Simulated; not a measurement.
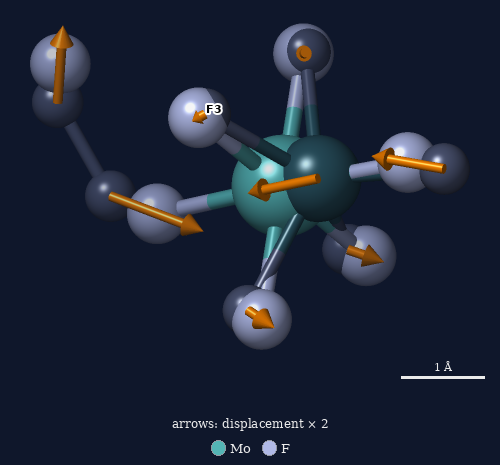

This is a relaxation of MoF7 (multiplicity 2). The starting structure is drawn faded, the final one solid; orange arrows show the displacements, 2 times their true length. The two geometries are superimposed by the best rigid fit.

The picture is a ball-and-stick view, seen at a tilt.

The run was meant to prepare an end point of a later path (reaction) calculation, from a guessed geometry; whether the relaxed structure still is that end point isn't judged here.

Computed with UKS PBE/def2-SVP. Set-up: collinear spin; force threshold 0.03 eV/Å; at most 50 steps.

**What happened in the run?**

Over 12 geometry steps the energy falls by 2.728 eV. The largest force component goes from 3.1 to 0.004 eV/Å. The largest move after the best rigid fit is that of an F atom, 0.65 Å. By element the largest moves are F 0.65 Å, Mo 0.52 Å. Near-neighbour distances that change, for instance: F–Mo 2.967 → 1.867 Å, F–F 1.307 → 2.164 Å, F–Mo 3.624 → 3.246 Å, F–Mo 1.802 → 1.839 Å. New bonds form, among them: F–Mo (2.97 → 1.87 Å). Bonds break, among them: F–F (1.31 → 2.16 Å). Among the angles between lasting bonds that change: F–Mo–F 143.0° → 179.2°, F–Mo–F 108.6° → 90.0°, F–Mo–F 108.5° → 90.5°.

Limits of the set-up: the start holds two separate molecules, 2.9 Å apart at their closest, whose relative position is a soft coordinate and is computed without a dispersion correction.

Time and hardware: the PBE/def2-SVP relaxation behind this (8 atoms in its input) took 47 s of wall time on 4 threads of Arm Neoverse V2, with a peak memory of 0.34 GiB. The command was `dft run input.yaml --threads 4 --pin off --max-ram 5120MiB --backend cpu --events-out ev --progress --plain --runs-dir out`. The host was shared, so the time is rough. The program was a development build.
